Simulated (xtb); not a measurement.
Run report: CH7BSi, geometry relaxation (part 1 of 2)

- system: CH7BSi (BH2(CH2SiH3)), SMILES [H]B([H])C[SiH3]
- method: GFN2-xTB (xtb 6.7.1 later snapshot)

The geometry comes from this level: GFN2-xTB.

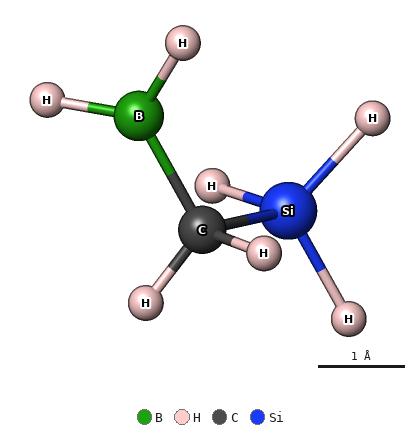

Figure 1. The starting structure (ball-and-stick view, seen at a tilt).

**Input file (input.xyz)**
```
10
CH7BSi
B      0.720560     1.201330    -0.652910
H      1.885460     1.211550    -0.530950
H      0.134450     2.214930    -0.618670
C     -0.037750    -0.134830    -0.799970
Si    -0.474090    -0.744380     0.964860
H     -0.982240    -0.056050    -1.337280
H      0.545330    -0.931140    -1.261650
H      0.737250    -0.968200     1.757020
H     -1.332500     0.220650     1.655470
H     -1.196470    -2.013860     0.824100
```

Run on 1 thread of Arm Neoverse V2, 24 GiB of memory available, shared host.

Command:
```bash
xtb input.xyz --opt vtight | tee input.out
```

**The program's output**
```
* xtb version 6.7.1
   ID    Z sym.   atoms
    1    5 B      1
    2    1 H      2, 3, 6-10
    3    6 C      4
    4   14 Si     5

           -------------------------------------------------
          |                Calculation Setup                |
           -------------------------------------------------

          program call               : xtb input.xyz --opt vtight
          coordinate file            : input.xyz
          omp threads                :                     1

           -------------------------------------------------
          |                 G F N 2 - x T B                 |
           -------------------------------------------------

      * Hamiltonian:
        H0-scaling (s, p, d)           1.850000    2.230000    2.230000
        zeta-weighting                 0.500000
      * Dispersion:
        s8                             2.700000
        a1                             0.520000
        a2                             5.000000
        s9                             5.000000
      * Repulsion:
        kExp                           1.500000    1.000000
        rExp                           1.000000
      * Coulomb:
        alpha                          2.000000
        third order                    shell-resolved
        anisotropic                    true
        a3                             3.000000
        a5                             4.000000
        cn-shift                       1.200000
        cn-exp                         4.000000
        max-rad                        5.000000

          ...................................................
          :                      SETUP                      :
          :.................................................:
          :  # basis functions                  25          :
          :  # atomic orbitals                  24          :
          :  # shells                           14          :
          :  # electrons                        18          :
          :  max. iterations                   250          :
          :  Hamiltonian                  GFN2-xTB          :
          :  restarted?                      false          :
          :  GBSA solvation                  false          :
          :  PC potential                    false          :
          :  electronic temp.          300.0000000     K    :
          :  accuracy                    1.0000000          :
          :  -> integral cutoff          0.2500000E+02      :
          :  -> integral neglect         0.1000000E-07      :
          :  -> SCF convergence          0.1000000E-05 Eh   :
          :  -> wf. convergence          0.1000000E-03 e    :
          :  Broyden damping             0.4000000          :
          :  net charge                          0          :
          :  unpaired electrons                  0          :
          ...................................................

 iter      E             dE          RMSdq      gap      omega  full diag
   1     -8.5322689 -0.853227E+01  0.919E+00    5.85       0.0  T
   2     -8.7402590 -0.207990E+00  0.629E+00    3.44       1.0  T
   3     -8.7431468 -0.288780E-02  0.323E+00    4.83       1.0  T
   4     -8.7535805 -0.104337E-01  0.144E+00    4.01       1.0  T
   5     -8.7638504 -0.102699E-01  0.387E-01    4.48       1.0  T
   6     -8.7639853 -0.134932E-03  0.330E-01    4.41       1.0  T
   7     -8.7640214 -0.360497E-04  0.189E-01    4.39       1.0  T
   8     -8.7640264 -0.505224E-05  0.677E-02    4.41       1.0  T
   9     -8.7640386 -0.121624E-04  0.157E-02    4.40       2.0  T
  10     -8.7640390 -0.434275E-06  0.854E-03    4.41       3.7  T
  11     -8.7640398 -0.764382E-06  0.103E-03    4.40      30.6  T
  12     -8.7640398 -0.143744E-08  0.384E-04    4.40      82.5  T
  13     -8.7640398 -0.263228E-09  0.134E-04    4.40     236.6  T

   *** convergence criteria satisfied after 13 iterations ***

         #    Occupation            Energy/Eh            Energy/eV
      -------------------------------------------------------------
         1        2.0000           -0.7244336             -19.7128
       ...           ...                  ...                  ...
         3        2.0000           -0.4887893             -13.3006
         4        2.0000           -0.4712375             -12.8230
         5        2.0000           -0.4371610             -11.8958
         6        2.0000           -0.4311165             -11.7313
         7        2.0000           -0.4192860             -11.4094
         8        2.0000           -0.4108684             -11.1803
         9        2.0000           -0.3984346             -10.8420 (HOMO)
        10                         -0.2366205              -6.4388 (LUMO)
        11                         -0.1782137              -4.8494
        12                         -0.1766113              -4.8058
        13                         -0.1647396              -4.4828
        14                         -0.0783606              -2.1323
       ...                                ...                  ...
        24                          0.7147601              19.4496
      -------------------------------------------------------------
                  HL-Gap            0.1618141 Eh            4.4032 eV
             Fermi-level           -0.3175276 Eh           -8.6404 eV

 SCC (total)                   0 d,  0 h,  0 min,  0.003 sec
 SCC setup                      ...        0 min,  0.000 sec (  1.789%)
 Dispersion                     ...        0 min,  0.000 sec (  0.908%)
 classical contributions        ...        0 min,  0.000 sec (  0.190%)
 integral evaluation            ...        0 min,  0.000 sec ( 13.220%)
 iterations                     ...        0 min,  0.002 sec ( 58.953%)
 molecular gradient             ...        0 min,  0.001 sec ( 22.770%)
 printout                       ...        0 min,  0.000 sec (  1.860%)

         :::::::::::::::::::::::::::::::::::::::::::::::::::::
         ::                     SUMMARY                     ::
         :::::::::::::::::::::::::::::::::::::::::::::::::::::
         :: total energy              -8.653992692023 Eh    ::
         :: gradient norm              0.000195941186 Eh/a0 ::
         :: HOMO-LUMO gap              4.403185072920 eV    ::
         ::.................................................::
         :: SCC energy                -8.764037047790 Eh    ::
         :: -> isotropic ES            0.033014707269 Eh    ::
         :: -> anisotropic ES          0.005948150913 Eh    ::
         :: -> anisotropic XC          0.002880147013 Eh    ::
         :: -> dispersion             -0.004901151491 Eh    ::
         :: repulsion energy           0.110044355767 Eh    ::
         :: add. restraining           0.000000000000 Eh    ::
         :: total charge              -0.000000000000 e     ::
         :::::::::::::::::::::::::::::::::::::::::::::::::::::

      -----------------------------------------------------------
     |                   =====================                   |
     |                        A N C O P T                        |
     |                   =====================                   |
     |               Approximate Normal Coordinate               |
     |                Rational Function Optimizer                |
      -----------------------------------------------------------

          ...................................................
          :                      SETUP                      :
          :.................................................:
          :   optimization level         verytight          :
          :   max. optcycles                   200          :
          :   ANC micro-cycles                  20          :
          :   degrees of freedom                24          :
          :.................................................:
          :   RF solver                   davidson          :
          :   write xtbopt.log                true          :
          :   linear?                        false          :
          :   energy convergence         0.1000000E-06 Eh   :
          :   grad. convergence          0.2000000E-03 Eh/α :
          :   maximum RF displ.          1.0000000          :
          :   Hlow (freq-cutoff)         0.1000000E-01      :
          :   Hmax (freq-cutoff)         5.0000000          :
          :   S6 in model hess.         20.0000000          :
          ...................................................

generating ANC from exact Hessian ...
Using Lindh-Hessian (1995)
 Shifting diagonal of input Hessian by    8.2373365516748721E-003
 Lowest  eigenvalues of input Hessian
    0.000000    0.000000    0.000000    0.000000    0.000000    0.000000
    0.010000    0.012006    0.012378    0.020247    0.020925    0.026716
    0.031060    0.033075    0.038445    0.043504    0.048832    0.065576
 Highest eigenvalues
    0.595777    0.601094    0.820464    0.874229    1.082359    1.142735

........................................................................
.............................. CYCLE    1 ..............................
........................................................................

 iter      E             dE          RMSdq      gap      omega  full diag
   1     -8.7640398 -0.876404E+01  0.202E-05    4.40       0.0  T
   2     -8.7640398 -0.105693E-11  0.101E-05    4.40    3121.6  T
   3     -8.7640398 -0.181188E-12  0.579E-06    4.40    5464.1  T
     SCC iter.                  ...        0 min,  0.001 sec
     gradient                   ...        0 min,  0.001 sec
 * total energy  :    -8.6539927 Eh     change       -0.1757190E-09 Eh
   gradient norm :     0.0001955 Eh/α   predicted     0.0000000E+00 (-100.00%)
   displ. norm   :     0.0042916 α      lambda       -0.2779262E-06
   maximum displ.:     0.0030969 α      in ANC's #2, #6, #12, ...

   *** GEOMETRY OPTIMIZATION CONVERGED AFTER 1 ITERATIONS ***

------------------------------------------------------------------------
 total energy gain   :        -0.0000000 Eh       -0.0000 kcal/mol
 total RMSD          :         0.0000000 a0        0.0000 Å
 total power (kW/mol):        -0.0000005 (step)   -0.0002 (real)
------------------------------------------------------------------------

 ANCopt (total)                0 d,  0 h,  0 min,  0.003 sec
 optimizer setup                ...        0 min,  0.000 sec (  2.494%)
 model hessian                  ...        0 min,  0.000 sec ( 18.864%)
 ANC generation                 ...        0 min,  0.000 sec (  4.679%)
 coordinate transformation      ...        0 min,  0.000 sec (  0.385%)
 single point calculation       ...        0 min,  0.002 sec ( 61.802%)
 optimization log               ...        0 min,  0.000 sec (  2.149%)
 hessian update                 ...        0 min,  0.000 sec (  0.041%)
 rational function              ...        0 min,  0.000 sec (  3.850%)

================
 final structure:
================
10
 xtb: 6.7.1
B            0.72056000000000        1.20133000000000       -0.65291000000000
H            1.88546000000000        1.21155000000000       -0.53095000000000
H            0.13445000000000        2.21493000000000       -0.61867000000000
C           -0.03775000000000       -0.13483000000000       -0.79997000000000
Si          -0.47409000000000       -0.74438000000000        0.96486000000000
H           -0.98224000000000       -0.05605000000000       -1.33728000000000
H            0.54533000000000       -0.93114000000000       -1.26165000000000
H            0.73725000000000       -0.96820000000000        1.75702000000000
H           -1.33250000000000        0.22065000000000        1.65547000000000
H           -1.19647000000000       -2.01386000000000        0.82410000000000

 Bond Distances (Angstroems)
```

The xtb run behind this (10 atoms in its input) took 0.03 s (wall time) on one thread of Arm Neoverse V2. The machine was shared with other jobs.
